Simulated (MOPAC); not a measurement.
# C5H10O (3,3-dimethyloxetane): PM6-DH2X

Aim: the vertical ionisation energy of C5H10O (3,3-dimethyloxetane) at PM6-DH2X, from 2 runs. 

The calculation is run with MOPAC 23.2.5.

5 further runs of the same task are left out: 5 set aside as unsound or not needed.

### Step 1. The molecule

C5H10O has 16 atoms, charge 0, and is taken as a singlet. As SMILES, `CC1(C)COC1`. The shape was relaxed beforehand at PM6-DH2X.

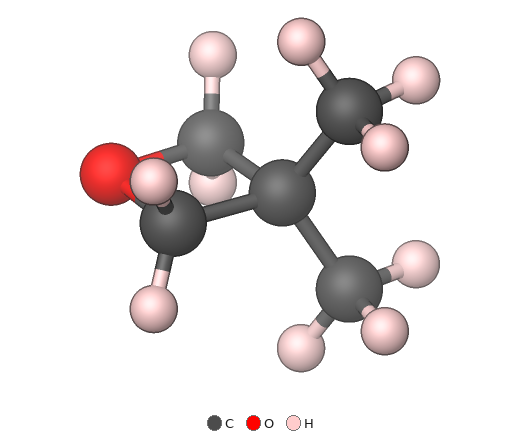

Viewed from a chosen angle; carbon dark grey, oxygen red, hydrogen pink.

### Step 2. The harmonic vibrations at PM6-DH2X

File mol.mop:

```
THERMO SINGLET FORCE PM6-DH2X THREADS=1 AUX(PRECISION=6)
C5H10O
CC1(C)COC1
C     -0.656101 1    -1.121497 1     0.868000 1
C      0.041777 1    -0.048127 1     0.049296 1
C      1.545601 1    -0.062553 1     0.267597 1
C     -0.391157 1     0.001938 1    -1.449301 1
O     -0.987525 1     1.338311 1    -1.272862 1
C     -0.610659 1     1.365945 1     0.151880 1
H     -0.298954 1    -2.123373 1     0.601908 1
H     -1.742637 1    -1.112201 1     0.714675 1
H     -0.478164 1    -0.985391 1     1.941278 1
H      2.052972 1     0.711307 1    -0.322188 1
H      1.982313 1    -1.026942 1    -0.017677 1
H      1.798890 1     0.112625 1     1.319870 1
H      0.409403 1     0.063032 1    -2.190821 1
H     -1.170086 1    -0.698722 1    -1.760278 1
H     -1.515504 1     1.447586 1     0.759306 1
H      0.064090 1     2.207724 1     0.326639 1
```

Launch:

```console
$ mopac mol.mop
```

mol.out:

```text
MOPAC v23.2.5
PM6-DH2X CALCULATION RESULTS
[...]
           Empirical Formula: C5 H10 O  =    16 atoms
      MOLECULAR POINT GROUP   :   C2v
[...]
 DIPOLE           X         Y         Z       TOTAL
 POINT-CHG.    -1.738     2.570    -0.000     3.103
 HYBRID         0.165    -0.244     0.000     0.294
 SUM           -1.573     2.327    -0.000     2.809
          GRADIENT NORM =   0.04791
[...]
          ZERO POINT ENERGY      81.913 KCAL/MOL
[...]
 FREQUENCY           150.48         C  4 -- O  5          +9.1% (235.1%)      0.0%
[...]
 FREQUENCY           162.96         C  1 -- H  9         +16.7% (242.0%)      2.6%
[...]
 FREQUENCY          2742.38         C  4 -- H 13         +24.6% ( 49.0%)     96.5%
[...]
 FREQUENCY          2745.00         C  6 -- H 15         +24.5% ( 48.9%)     96.3%
[...]
 FREQUENCY          2789.19         C  1 -- H  7         +16.8% ( 39.5%)     95.8%
[...]
 FREQUENCY          2791.99         C  3 -- H 11         +17.2% ( 40.0%)     95.6%
[...]
   TEMP. (K)   PARTITION FUNCTION   H.O.F.    ENTHALPY  HEAT CAPACITY ENTROPY
                                   KCAL/MOL   CAL/MOLE    CAL/K/MOL  CAL/K/MOL
 298.00  VIB.     0.1544D+02                  2480.1681    19.1735    13.7618
         ROT.     0.6471D+05                   888.2803     2.9808    24.9943
         INT.     0.9992D+06                  3368.4484    22.1544    38.7561
         TRA.     0.7728D+27                  1480.4672     4.9680    39.2708
         TOT.                      -45.153    4848.9156    27.1224    78.0269
 200.00  VIB.     0.4184D+01                   996.7922    11.4354     7.8281
         ROT.     0.3558D+05                   596.1613     2.9808    23.8056
[...]
           FORCE CONSTANT IN CARTESIAN COORDINATES (Millidynes/A)
    ATOM   CHEMICAL       X               Y               Z
   NUMBER   SYMBOL  FORCE CONSTANT  FORCE CONSTANT  FORCE CONSTANT
      1       C        7.227409        6.496131        6.319105
      2       C        8.637488        8.989000        5.885226
      3       C        6.601481        7.122058        6.319105
      4       C        6.201491        5.812948        7.917301
      5       O        2.737999        4.816566        5.394151
      6       C        6.201571        5.812902        7.917267
      7       H        1.213501        1.308069        2.854130
      8       H        1.256911        3.600490        0.535123
      9       H        1.213126        1.308251        2.854323
     10       H        4.141963        0.715437        0.535123
[...]
 * JOB ENDED NORMALLY *
[...]
```

Run time: 0.22 s. Hardware: 1 thread of Arm Neoverse N1, shared host.

### Step 3. The doublet cation: the energy at PM6-DH2X

File job.mop:

```
pm6-dh2x doublet 1scf disp charge=1 aux(precision=6) threads=1
C5H10O

C -0.656101 1 -1.121497 1 0.868000 1
C 0.041777 1 -0.048127 1 0.049296 1
C 1.545601 1 -0.062553 1 0.267597 1
C -0.391157 1 0.001938 1 -1.449301 1
O -0.987525 1 1.338311 1 -1.272862 1
C -0.610659 1 1.365945 1 0.151880 1
H -0.298954 1 -2.123373 1 0.601908 1
H -1.742637 1 -1.112201 1 0.714675 1
H -0.478164 1 -0.985391 1 1.941278 1
H 2.052972 1 0.711307 1 -0.322188 1
H 1.982313 1 -1.026942 1 -0.017677 1
H 1.798890 1 0.112625 1 1.319870 1
H 0.409403 1 0.063032 1 -2.190821 1
H -1.170086 1 -0.698722 1 -1.760278 1
H -1.515504 1 1.447586 1 0.759306 1
H 0.064090 1 2.207724 1 0.326639 1
```

Launch:

```console
$ mopac job.mop
```

job.out, shortened:

```text
MOPAC v23.2.5
PM6-DH2X CALCULATION RESULTS
[...]
           Empirical Formula: C5 H10 O  =    16 atoms
      MOLECULAR POINT GROUP   :   C2v
[...]
     SCF FIELD WAS ACHIEVED
[...]
                              SUM =        162.94291 KCAL/MOL = FINAL HEAT OF FORMATION
          TOTAL ENERGY            =      -1030.72478 EV
          ELECTRONIC ENERGY       =      -4461.91228 EV
          CORE-CORE REPULSION     =       3431.18750 EV
          COSMO AREA              =        131.03 SQUARE ANGSTROMS
          COSMO VOLUME            =        124.67 CUBIC ANGSTROMS
          IONIZATION POTENTIAL    =         16.878018 EV
          ALPHA SOMO LUMO (EV)    =        -16.878 -5.401
          BETA  SOMO LUMO (EV)    =        -16.897 -8.430
          NO. OF ALPHA ELECTRONS  =         18
          NO. OF BETA  ELECTRONS  =         17
          MOLECULAR WEIGHT        =         86.1334         POINT GROUP:  C2v
[...]
                             CARTESIAN COORDINATES
   1    C       -0.656101000    -1.121497000     0.868000000
[...]
              NET ATOMIC CHARGES AND DIPOLE CONTRIBUTIONS
  ATOM NO.   TYPE          CHARGE      No. of ELECS.   s-Pop       p-Pop
    1          C          -0.536452        4.5365     1.09206     3.44440
    2          C           0.214575        3.7854     1.09635     2.68908
    3          C          -0.536471        4.5365     1.09205     3.44442
    4          C          -0.231624        4.2316     1.16713     3.06450
    5          O           0.233189        5.7668     1.91145     3.85536
    6          C          -0.231609        4.2316     1.16713     3.06448
    7          H           0.201188        0.7988     0.79881
    8          H           0.176447        0.8236     0.82355
    9          H           0.201246        0.7988     0.79875
   10          H           0.176465        0.8235     0.82353
   11          H           0.201226        0.7988     0.79877
   12          H           0.201209        0.7988     0.79879
[...]
 DIPOLE           X         Y         Z       TOTAL
 POINT-CHG.    -0.679     0.919    -0.876     1.440
 HYBRID        -0.395     0.532    -0.508     0.835
 SUM           -1.075     1.452    -1.384     2.275
[...]
                    (S**2)  =    0.778096
[...]
 * JOB ENDED NORMALLY *
[...]
```

Wall time 0.04 s (1 thread of Arm Neoverse N1, shared host).

### Step 4. What came out

At PM6-DH2X:

| quantity | value |
| --- | --- |
| run 2, PM6-DH2X: heat of formation | -45.2 kcal/mol |
| run 2, PM6-DH2X: lowest harmonic wavenumber | 150 cm⁻¹ |
| run 2, PM6-DH2X: highest harmonic wavenumber | 2792 cm⁻¹ |
| run 2, PM6-DH2X: zero-point energy | 342.7 kJ/mol |
| doublet cation: total energy | -37.87844 Eh |
| doublet cation: HOMO energy (over α and β) | -16.88 eV |
| doublet cation: LUMO energy (over α and β) | -8.43 eV |
| doublet cation: dispersion energy | -4.13 kJ/mol |
| doublet cation: heat of formation | 162.9 kcal/mol |
| doublet cation: ⟨S²⟩ | 0.778 |
| vertical ionisation energy (to the doublet cation) | 9.024 eV |

Removing an electron at fixed nuclei costs 9.02 eV (871 kJ/mol). All 42 modes (run 2, PM6-DH2X) are real, so the shape is a minimum at this level.
